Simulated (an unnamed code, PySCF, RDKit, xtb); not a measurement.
# C7H8S: ranking a sample of isomers, part 3 of 3

A sample of isomers of C7H8S is drawn. Aim: find which of them has the lowest free energy at 298.15 K, then its properties. The sample is small against all isomers, and the most stable one of this formula need not be in it.

xtb, the unnamed code and PySCF; isolated molecules. Earlier steps stand in the parts before.

## (14) Electronic excitations (TD-PBE0/def2-SVPD)

An in-house driver calls PySCF's response routines at TD-PBE0/def2-SVPD; it has no typed input.

Log:

```text
coarse grid: 14192 points
cycle   1  E = -668.8399330959  dE =  1.155e+00  |g| = 3.704e-01  |ddm| = 9.857e+00
cycle   2  E = -668.8138060158  dE =  2.613e-02  |g| = 4.749e-01  |ddm| = 2.484e+00
cycle   3  E = -668.8775503962  dE = -6.374e-02  |g| = 1.057e-01  |ddm| = 1.720e+00
cycle   4  E = -668.8806532639  dE = -3.103e-03  |g| = 3.220e-02  |ddm| = 3.434e-01
cycle   5  E = -668.8808998964  dE = -2.466e-04  |g| = 9.397e-03  |ddm| = 1.075e-01
cycle   6  E = -668.8809230868  dE = -2.319e-05  |g| = 2.777e-03  |ddm| = 2.904e-02
cycle   7  E = -668.8809249458  dE = -1.859e-06  |g| = 5.874e-04  |ddm| = 6.961e-03
final grid: 133184 points
cycle   8  E = -668.9583383211  dE = -2.633e-05  |g| = 9.566e-03  |ddm| = 2.471e-01
cycle   9  E = -668.9583064741  dE =  3.185e-05  |g| = 1.388e-02  |ddm| = 6.001e-02
cycle  10  E = -668.9583629442  dE = -5.647e-05  |g| = 2.098e-03  |ddm| = 4.710e-02
cycle  11  E = -668.9583641695  dE = -1.225e-06  |g| = 3.137e-04  |ddm| = 6.056e-03
cycle  12  E = -668.9583641931  dE = -2.358e-08  |g| = 1.093e-04  |ddm| = 1.273e-03
cycle  13  E = -668.9583641960  dE = -2.834e-09  |g| = 3.038e-05  |ddm| = 3.187e-04
cycle  14  E = -668.9583641962  dE = -2.324e-10  |g| = 1.243e-05  |ddm| = 1.345e-04
converged SCF energy = -668.9583641962

Static polarisability (au): isotropic 107.948, principal 64.576 96.312 162.955

Singlet excitations
state   eV       nm        f      main configurations
  1   5.0367    246.2   0.15159   H->L 0.49, H->L+1 0.35, H-1->L 0.13
  2   5.2907    234.3   0.39632   H->L 0.45, H->L+1 0.42, H-1->L 0.09
  3   5.6390    219.9   0.12509   H-1->L 0.73, H->L+1 0.21
  4   5.6619    219.0   0.00114   H->L+2 0.95
  5   6.1178    202.7   0.00544   H->L+3 0.93
  6   6.2759    197.6   0.00298   H-1->L+2 0.93
  7   6.3540    195.1   0.00441   H->L+4 0.75, H->L+5 0.19
  8   6.3778    194.4   0.34755   H-1->L+1 0.85

Triplet excitations (Tamm-Dancoff, eV): 3.1800 4.0372 4.3731
```

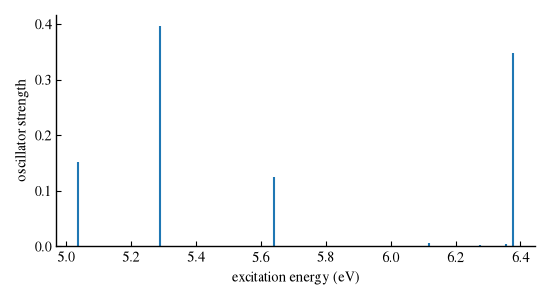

Vertical excitations as sticks.

The roots found:

```csv
excited state,energy (eV),strength
1,5.037,0.1516
2,5.291,0.3963
3,5.639,0.1251
4,5.662,0.0011
5,6.118,0.0054
6,6.276,0.0030
7,6.354,0.0044
8,6.378,0.3476
```

## (15) NMR shieldings (GIAO PBE0/pcSseg-1)

An in-house driver calls PySCF's response routines at GIAO PBE0/pcSseg-1; it has no typed input.

Log:

```text
coarse grid: 14192 points
cycle   1  E = -669.1119738304  dE =  1.230e+00  |g| = 3.829e-01  |ddm| = 3.948e+00
cycle   2  E = -669.0887959035  dE =  2.318e-02  |g| = 4.769e-01  |ddm| = 9.774e-01
cycle   3  E = -669.1507979570  dE = -6.200e-02  |g| = 1.081e-01  |ddm| = 6.543e-01
cycle   4  E = -669.1539635235  dE = -3.166e-03  |g| = 3.127e-02  |ddm| = 1.524e-01
cycle   5  E = -669.1541865629  dE = -2.230e-04  |g| = 9.250e-03  |ddm| = 3.372e-02
cycle   6  E = -669.1542074603  dE = -2.090e-05  |g| = 2.937e-03  |ddm| = 1.274e-02
cycle   7  E = -669.1542093525  dE = -1.892e-06  |g| = 7.562e-04  |ddm| = 2.788e-03
final grid: 133184 points
cycle   8  E = -669.2052300354  dE = -2.428e-05  |g| = 9.576e-03  |ddm| = 3.888e-02
cycle   9  E = -669.2052027615  dE =  2.727e-05  |g| = 1.356e-02  |ddm| = 2.526e-02
cycle  10  E = -669.2052534227  dE = -5.066e-05  |g| = 2.030e-03  |ddm| = 1.778e-02
cycle  11  E = -669.2052545498  dE = -1.127e-06  |g| = 3.071e-04  |ddm| = 2.317e-03
cycle  12  E = -669.2052545713  dE = -2.151e-08  |g| = 1.061e-04  |ddm| = 4.066e-04
cycle  13  E = -669.2052545738  dE = -2.563e-09  |g| = 2.586e-05  |ddm| = 1.179e-04
cycle  14  E = -669.2052545740  dE = -1.858e-10  |g| = 7.474e-06  |ddm| = 3.886e-05
converged SCF energy = -669.2052545740

GIAO shielding tensors (ppm)
atom      isotropic    diamagn.    paramagn.     s11        s22        s33       span
  0 C      162.652     243.975     -81.323    150.203    153.567    184.185     33.982
  1 C       52.667     257.482    -204.815    -53.296     54.580    156.717    210.013
  2 C       52.000     251.022    -199.022    -53.866     75.471    134.395    188.260
  3 C       39.783     257.450    -217.667    -33.217     15.471    137.093    170.310
  4 C       56.618     252.002    -195.384    -30.211     45.407    154.659    184.870
  5 C       50.995     260.596    -209.601    -39.749     50.777    141.958    181.707
  6 C       54.848     257.524    -202.676    -26.209     54.600    136.153    162.362
  7 S      285.429    1056.749    -771.320    141.908    306.936    407.443    265.535
  8 H       29.481      26.919       2.562     25.586     28.959     33.898      8.312
  9 H       29.191      25.692       3.500     25.344     26.986     35.243      9.899
 10 H       29.191      24.490       4.701     25.341     26.986     35.246      9.905
 11 H       25.007      34.714      -9.707     21.224     23.972     29.825      8.601
 12 H       24.830      32.710      -7.880     21.714     23.065     29.711      7.998
 13 H       23.851      33.457      -9.606     19.788     23.758     28.006      8.218
 14 H       24.224      30.821      -6.597     21.220     24.662     26.792      5.572
 15 H       24.536      32.655      -8.119     21.351     25.310     26.948      5.598
```

Isotropic shieldings, averaged over atoms that the bond graph makes equivalent (absolute, not shifts):

```csv
atoms,shielding (ppm)
C1,162.7
C2,52.7
C3,52.0
C4,39.8
C5,56.6
C6,51.0
C7,54.8
S8,285.4
"H9, H10, H11",29.29
H12,25.01
H13,24.83
H14,23.85
H15,24.22
H16,24.54
```

## (16) The cation at the same geometry (PBE0/def2-SVPD)

File input.yaml:

```yaml
crystal:
  periodic: [false, false, false]
  atoms:
    - {symbol: C, position_ang: [1.139857, -0.106252, -4.226757]}
    - {symbol: C, position_ang: [0.397273, -0.081577, -2.935015]}
    - {symbol: C, position_ang: [0.830879, 0.512585, -1.813087]}
    - {symbol: C, position_ang: [0.133556, 0.557982, -0.532038]}
    - {symbol: C, position_ang: [-1.146338, -0.022106, -0.241706]}
    - {symbol: C, position_ang: [-1.546022, 0.182449, 1.048078]}
    - {symbol: C, position_ang: [0.652431, 1.188390, 0.579699]}
    - {symbol: S, position_ang: [-0.383495, 1.081116, 1.941026]}
    - {symbol: H, position_ang: [2.100213, 0.425201, -4.154138]}
    - {symbol: H, position_ang: [1.345323, -1.140804, -4.550848]}
    - {symbol: H, position_ang: [0.551619, 0.359914, -5.035624]}
    - {symbol: H, position_ang: [-0.572910, -0.593064, -2.923478]}
    - {symbol: H, position_ang: [1.802521, 1.020298, -1.836128]}
    - {symbol: H, position_ang: [-1.746799, -0.571036, -0.967690]}
    - {symbol: H, position_ang: [-2.467505, -0.148628, 1.525136]}
    - {symbol: H, position_ang: [1.604505, 1.712897, 0.653610]}
basis:
  gaussian:
    orbitals: def2-SVPD
total_charge: 1
magnetization:
  spin_polarized: true
  initial_magnetization: 1
hamiltonian:
  xc: pbe0
```

The run is started by

```console
$ dft run input.yaml --threads 4 --pin off --max-ram 7830MiB --events-out events.jsonl --progress --plain --runs-dir runs
```

Log (excerpt; [...] marks lines left out):

```text
Warning: RAYON_NUM_THREADS=4 ignored (pool sized by the plan → 4); use --threads N
[... 2 set-up lines as earlier in the session ...]
[...]
1970 factors; their error is unknown
[...]
mean field -18195.36496477 eV, -668.6673291938 hartree, gradient 3.3e-5 eV, S^2 0.763734; 2 other end points of the search recorded, 0 dependent functions left out
reference -18195.36501550 eV, -668.6673310581 hartree; 33, 32 occupied and 198, 199 virtual orbitals, 1970 factors
Total energy: -18195.36501550 eV, -668.6673310581 hartree
```

Run time: 17 s. Hardware: 4 threads of Arm Neoverse V1, shared host; peak memory 1 GiB.

Difference from the parent: 7.92 eV.

## (17) The anion at the same geometry (PBE0/def2-SVPD)

File input.yaml:

```yaml
crystal:
  periodic: [false, false, false]
  atoms:
    - symbol: C
      position_ang: [1.139857, -0.106252, -4.226757]
    - symbol: C
      position_ang: [0.397273, -0.081577, -2.935015]
    - symbol: C
      position_ang: [0.830879, 0.512585, -1.813087]
    - symbol: C
      position_ang: [0.133556, 0.557982, -0.532038]
    - symbol: C
      position_ang: [-1.146338, -0.022106, -0.241706]
    - symbol: C
      position_ang: [-1.546022, 0.182449, 1.048078]
    - symbol: C
      position_ang: [0.652431, 1.188390, 0.579699]
    - symbol: S
      position_ang: [-0.383495, 1.081116, 1.941026]
    - symbol: H
      position_ang: [2.100213, 0.425201, -4.154138]
    - symbol: H
      position_ang: [1.345323, -1.140804, -4.550848]
    - symbol: H
      position_ang: [0.551619, 0.359914, -5.035624]
    - symbol: H
      position_ang: [-0.572910, -0.593064, -2.923478]
    - symbol: H
      position_ang: [1.802521, 1.020298, -1.836128]
    - symbol: H
      position_ang: [-1.746799, -0.571036, -0.967690]
    - symbol: H
      position_ang: [-2.467505, -0.148628, 1.525136]
    - symbol: H
      position_ang: [1.604505, 1.712897, 0.653610]
basis:
  gaussian:
    orbitals: def2-SVPD
total_charge: -1
magnetization:
  spin_polarized: true
  initial_magnetization: 1
hamiltonian:
  xc: {name: PBE0}
scf:
  lower_state_search: "off"
```

The run is started by

```console
$ dft run input.yaml --threads 4 --pin off --max-ram 7830MiB --events-out events.jsonl --progress --plain --runs-dir runs
```

Log (excerpt; [...] marks lines left out):

```text
Warning: RAYON_NUM_THREADS=4 ignored (pool sized by the plan → 4); use --threads N
[... 2 set-up lines as earlier in the session ...]
[...]
1970 factors; their error is unknown
[...]
mean field -18202.35916976 eV, -668.9243614865 hartree, gradient 6.1e-6 eV, S^2 0.765461; 0 other end points of the search recorded, 0 dependent functions left out
reference -18202.35921789 eV, -668.9243632552 hartree; 34, 33 occupied and 197, 198 virtual orbitals, 1970 factors
Total energy: -18202.35921789 eV, -668.9243632552 hartree
Checks for a lower state left out: stability, starts, cluster_reference, orbital_swaps, neighbouring_geometries, increment
```

Run time: 8.4 s. Hardware: 4 threads of Arm Neoverse V1, shared host; peak memory 0.93 GiB.

Parent less the species with the added electron: -0.92 eV. The extra electron isn't bound at this geometry, so the number measures the basis, not the molecule.

## (18) The triplet at the same geometry (PBE0/def2-SVPD)

File input.yaml:

```yaml
crystal:
  periodic: [false, false, false]
  atoms:
    - {symbol: C, position_ang: [1.139857, -0.106252, -4.226757]}
    - {symbol: C, position_ang: [0.397273, -0.081577, -2.935015]}
    - {symbol: C, position_ang: [0.830879, 0.512585, -1.813087]}
    - {symbol: C, position_ang: [0.133556, 0.557982, -0.532038]}
    - {symbol: C, position_ang: [-1.146338, -0.022106, -0.241706]}
    - {symbol: C, position_ang: [-1.546022, 0.182449, 1.048078]}
    - {symbol: C, position_ang: [0.652431, 1.188390, 0.579699]}
    - {symbol: S, position_ang: [-0.383495, 1.081116, 1.941026]}
    - {symbol: H, position_ang: [2.100213, 0.425201, -4.154138]}
    - {symbol: H, position_ang: [1.345323, -1.140804, -4.550848]}
    - {symbol: H, position_ang: [0.551619, 0.359914, -5.035624]}
    - {symbol: H, position_ang: [-0.572910, -0.593064, -2.923478]}
    - {symbol: H, position_ang: [1.802521, 1.020298, -1.836128]}
    - {symbol: H, position_ang: [-1.746799, -0.571036, -0.967690]}
    - {symbol: H, position_ang: [-2.467505, -0.148628, 1.525136]}
    - {symbol: H, position_ang: [1.604505, 1.712897, 0.653610]}
basis:
  gaussian: {orbitals: def2-SVPD}
magnetization: {spin_polarized: true, initial_magnetization: 2}
hamiltonian: {xc: {name: PBE0}}
```

The run is started by

```console
$ dft run input.yaml --threads 4 --pin off --max-ram 7830MiB --events-out events.jsonl --progress --plain --runs-dir runs
```

Log (excerpt; [...] marks lines left out):

```text
Warning: RAYON_NUM_THREADS=4 ignored (pool sized by the plan → 4); use --threads N
[... 2 set-up lines as earlier in the session ...]
[...]
1970 factors; their error is unknown
[...]
mean field -18200.00622712 eV, -668.8378924393 hartree, gradient 1.1e-5 eV, S^2 2.020454; 2 other end points of the search recorded, 0 dependent functions left out
reference -18200.00627524 eV, -668.8378942077 hartree; 34, 32 occupied and 197, 199 virtual orbitals, 1970 factors
Total energy: -18200.00627524 eV, -668.8378942077 hartree
```

Wall time 30 s (4 threads of Arm Neoverse V1, shared host); peak memory 1.5 GiB.

It lies 3.28 eV above the singlet.

## (19) Outcome

The summary covers parts 1 to 3.

| quantity | value |
| --- | --- |
| lowest structure found | C/C=C/c1ccsc1, singlet |
| next finalist | CC1=CC=CC(=S)C1, singlet, 7.4 kcal/mol higher in G |
| share at equilibrium, among the finalists | 100.0 % |
| funnel | 29 starts, 26 minima at GFN2-xTB, 9 screening runs, 3 relaxed, 3 ranked |
| dipole moment (PBE0/def2-SVPD) | 0.98 D |
| HOMO energy (PBE0/def2-SVPD) | -6.22 eV |
| LUMO energy (PBE0/def2-SVPD) | -0.68 eV |
| HOMO–LUMO gap (PBE0/def2-SVPD) | 5.54 eV |
| lowest excitation (TD-PBE0/def2-SVPD) | 5.04 eV (f = 0.152) |
| strongest of the states computed, same level | 5.29 eV (f = 0.396) |
| lowest triplet excitation, same level, Tamm-Dancoff | 3.18 eV |
| vertical ionisation energy | 7.92 eV |
| vertical electron affinity | -0.92 eV (unbound: the value depends on the basis) |
| vertical triplet less singlet | +3.28 eV |

In words: The lowest structure found is `C/C=C/c1ccsc1`. The margin of 7.4 kcal/mol over the next finalist is beyond the usual error of the last level; it says nothing of structures that weren't ranked. HF/STO-3G, r2SCAN-D4/def2-SVP, PBE0-D3(BJ)/def2-SVP, HF/def2-SVP and MP2/def2-SVP already put its bonding pattern lowest among the structures in one piece; GFN2-xTB favours the singlet CC1=CC=CC(=S)C1. Lowest found is not proven lowest: the search is finite, and each finalist counts with one conformer. Only 13 drawn patterns were tried, so whole families of isomers are missing, and the result ranks this sample alone. The lowest isomer need not be the one that is made and kept in a bottle, which depends on barriers.
